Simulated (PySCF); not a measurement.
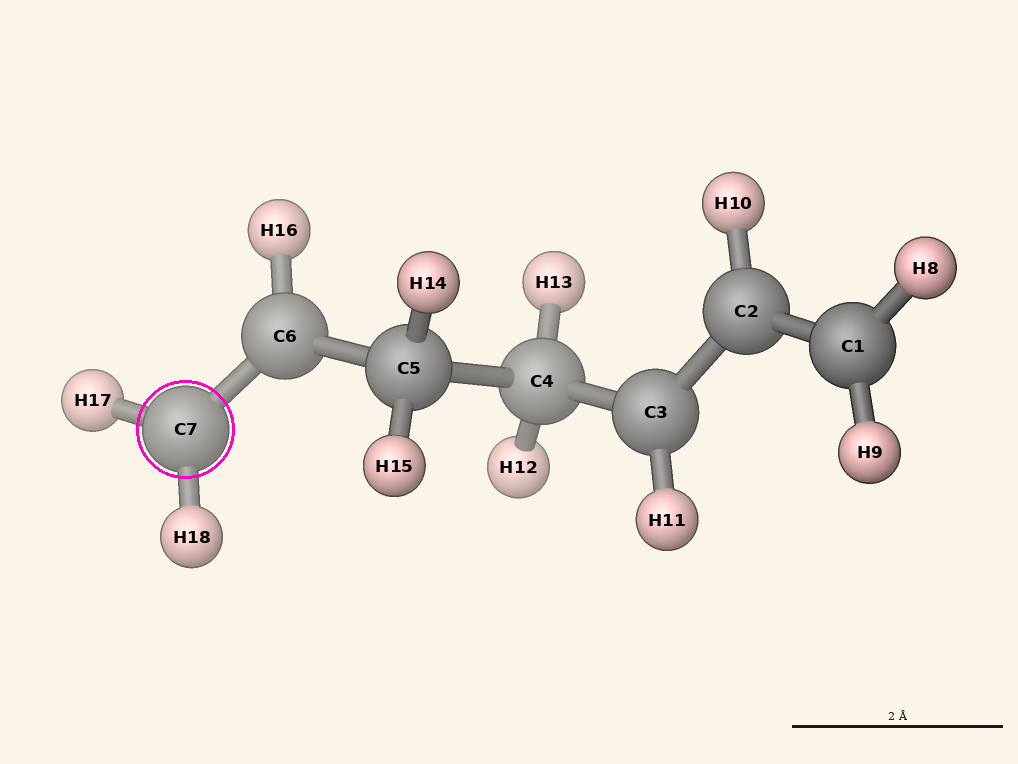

Orthographic view. Atoms fade into the background with distance from the viewer. The species has charge +1 and is a spin singlet. Geometry: an end point of a reaction path computed with GFN2-xTB.

### Name the neighbours of the circled atom.

The circled atom is C7; it is bonded to C6, H17, H18.

### Of C1 and C2, which is nearer the viewer?

C1; the bond to C2 points away from the viewer, so it looks shorter than its 1.36 Å.

### What is the shortest path along bonds from the circled atom to C4?

C7–C6–C5–C4, 3 bonds; through space the two are 3.43 Å apart.

### Which two atoms are farthest apart in space?

H8 and H17, 8.70 Å.

Cost: the PBE0/pcSseg-1 NMR shielding run behind this (18 atoms in its input) took 20 s on one thread of Arm Neoverse V1, with a peak memory of 0.85 GiB. The host was shared, so the time is rough.
